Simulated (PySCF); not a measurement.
C5H9BOSi (SMILES C=C1CB(C)[SiH2]C1=O)

Input file:

```
{"job": {"kind": "uv", "xc": "CAM-B3LYP", "basis": "def2-SVPD", "nstates": 8, "ntriplets": 3}, "charge": 0, "multiplicity": 1}
C      2.585223    -0.813105     0.315564
C      1.283656    -0.707492     0.065537
C      0.642368     0.445549    -0.661013
B     -0.867160     0.658698    -0.240140
C     -1.630481     1.992442    -0.554186
Si    -1.457069    -0.975391     0.678966
C      0.330837    -1.721176     0.601629
O      0.671387    -2.834086     0.943655
H      3.302398    -0.070761     0.002430
H      2.966880    -1.663815     0.855831
H      0.617814     0.187864    -1.729975
H      1.278162     1.332847    -0.601028
H     -1.107125     2.667719    -1.228778
H     -2.627657     1.819160    -0.956309
H     -1.786994     2.534617     0.380152
H     -2.371810    -1.916956     0.020633
H     -1.837427    -0.924085     2.097122
```

Run with:

```sh
OMP_NUM_THREADS=1 python probes_run.py task.json out
```

Geometry: GFN2-xTB.

Level of theory: PySCF, CAM-B3LYP/def2-SVPD, SCF density, gas phase.

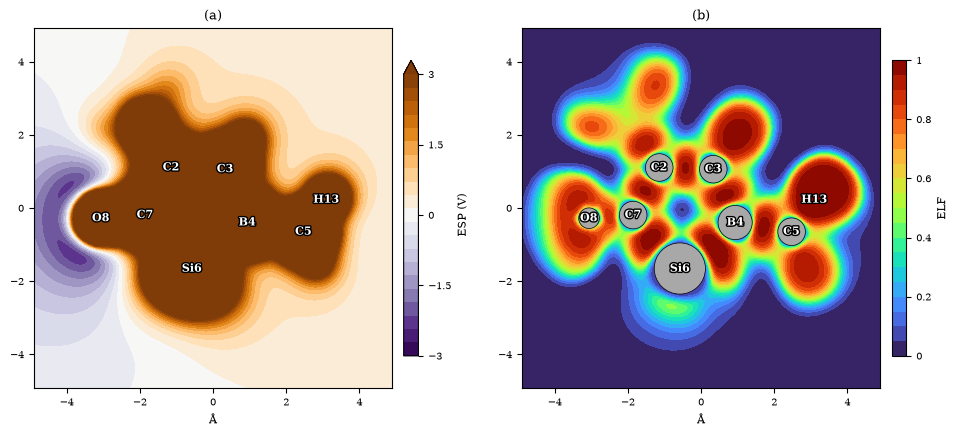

Figure 1. (a) molecular electrostatic potential; (b) ELF on the plane of atoms B4, Si6 and C7. Grey discs cover the atomic cores in the ELF map.

### Read the bonding off the picture.

Atoms in the plane: C, B, Si, O and H. C–O (1.21 Å): the ELF peaks at about 0.90 between the atoms (a multiple bond). C–B (1.57 Å): the ELF peaks at about 1 between the atoms: a shared electron pair. C–Si (1.94 Å): the ELF peaks at about 1 between the atoms, as expected for a shared electron pair. Si–B (1.97 Å): the ELF peaks at about 1 between the atoms (localised, covalent bonding). C–H (1.09 Å): the ELF climbs to about 1 towards the hydrogen, as it does in any bond to H; a covalent bond by its length. The ELF also peaks beside O8, away from the bonds: lone-pair regions. In this plane, outside the dense part of the molecule, the potential is most negative (−2.3 V) near O8.

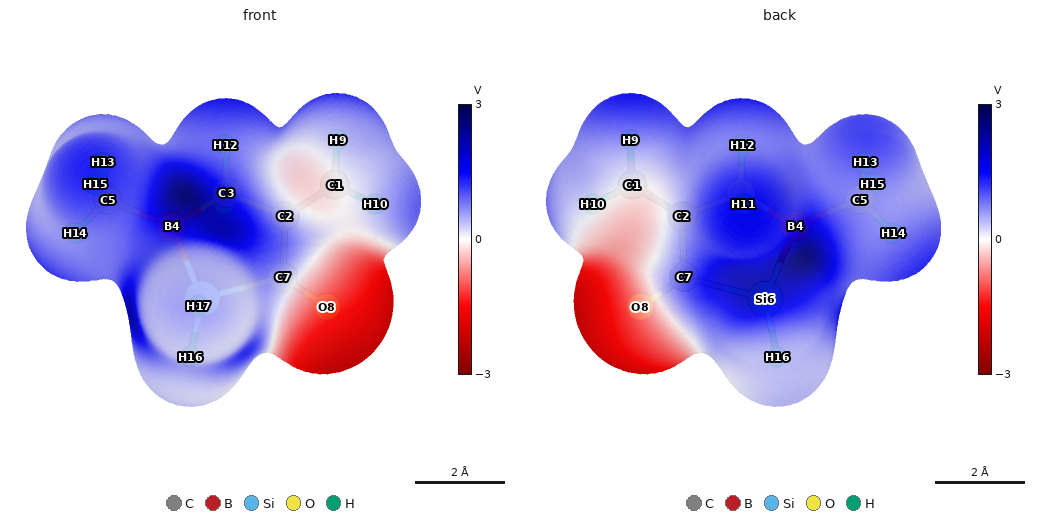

Figure 2. The molecular electrostatic potential painted on the density surface at 0.004 e/bohr³, seen from the front and from behind; the colour scale runs from red (negative) to blue (positive).

### Which sites attract a positive test charge, and which a negative one?

A positive charge is drawn to the negative regions and a negative charge to the positive ones. The most negative region (about −2.1 V) lies over O8, the most positive (about +2.6 V) over B4. O8 is a likely acceptor of a hydrogen bond.

### How polar is the molecule by this calculation?

Its dipole moment is 4.13 D.

The TDDFT CAM-B3LYP/def2-SVPD run behind this (17 atoms in its input) took 2.1 min of wall time on one thread of Arm Neoverse N1, with a peak memory of 1.1 GiB. The host was shared with other jobs.
